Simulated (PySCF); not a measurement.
## Single-point calculation of CH₃InO

System: CH₃InO.
Method: RKS PBE0-D4/def2-TZVPP, density fitting (PySCF 2.14.0).

The geometry comes from this level: PBE0-D4/def2-TZVP.

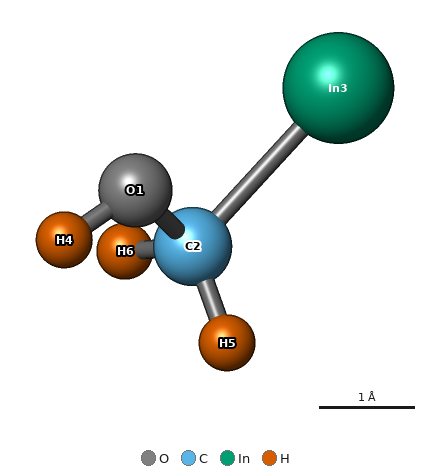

Fig. 1: The structure (ball-and-stick view, seen at a tilt; atoms are numbered from 1 in the order of the input). Sticks mark near contacts. Bond lengths as drawn: C–H 1.10 Å, C–In 2.27 Å, C–O 1.44 Å and H–O 0.96 Å.

Input:
```python
import json, numpy as np
from pyscf import gto, scf, dft, mp, cc
EV, BOHR = 27.211386245988, 0.529177210903
mol = gto.M(atom="""
O 0.125436 -0.451855 -0.905643
C -0.118952 0.143011 0.385604
In 1.835401 1.279637 0.219801
H -0.591404 -1.042067 -1.151568
H -1.045989 0.729957 0.383661
H -0.192773 -0.622245 1.168506
""", basis="def2-tzvpp", ecp={"In": "def2-svp"}, charge=0, spin=0, max_memory=4335, verbose=0)
def mean_field(mol, dm=None):
    mf = dft.RKS(mol, xc="pbe0").density_fit()
    mf.conv_tol = 1e-9; mf.grids.level = 4
    mf.kernel(dm0=dm)
    if not mf.converged: mf = mf.newton().run(mf.mo_coeff, mf.mo_occ)
    assert mf.converged
    return mf
def d4(mol):
    from pyscf.dispersion.dftd4 import DFTD4Dispersion
    real = gto.M(atom=[(mol.atom_pure_symbol(i), mol.atom_coord(i)) for i in range(6)], unit='B', charge=mol.charge, spin=None, basis='def2-svp', verbose=0)
    r = DFTD4Dispersion(real, xc="pbe0", atm=True).get_dispersion(grad=True); return r["energy"], r["gradient"]
def energy_and_gradient(mol, dm=None):
    mf = mean_field(mol, dm); e, g = d4(mol)
    return mf, (mf.e_tot + e) * EV, (mf.nuc_grad_method().kernel()[:6] + g) * EV / BOHR
out = {}
mf = mean_field(mol); e = d4(mol)[0]
out.update(energy=(mf.e_tot + e) * EV, converged=True, dispersion=e * EV)
out['s2'] = mf.spin_square()[0]; out['nelec'] = mol.nelec
print(f"Total energy {out['energy']:.6f} eV, <S^2> {out['s2']:.4f}")
json.dump(out, open("out.json", "w"), default=float)
```

Command:
```bash
OMP_NUM_THREADS=2 python run.py
```

Log:
```
Total energy -8303.991526 eV, <S^2> 0.0000
```

Summary:

```json
{"quantity": "outcome", "value": "converged"}
{"quantity": "total energy", "value": "−8303.9915 eV"}
{"quantity": "dispersion energy", "value": "−0.0913 eV"}
{"quantity": "hardware", "value": "2 threads of Intel Xeon @ 2.60GHz, 23 GiB of memory available, shared host"}
{"quantity": "wall time", "value": "8.8 s (CPU time 16 s)"}
{"quantity": "peak memory", "value": "0.58 GiB"}
```
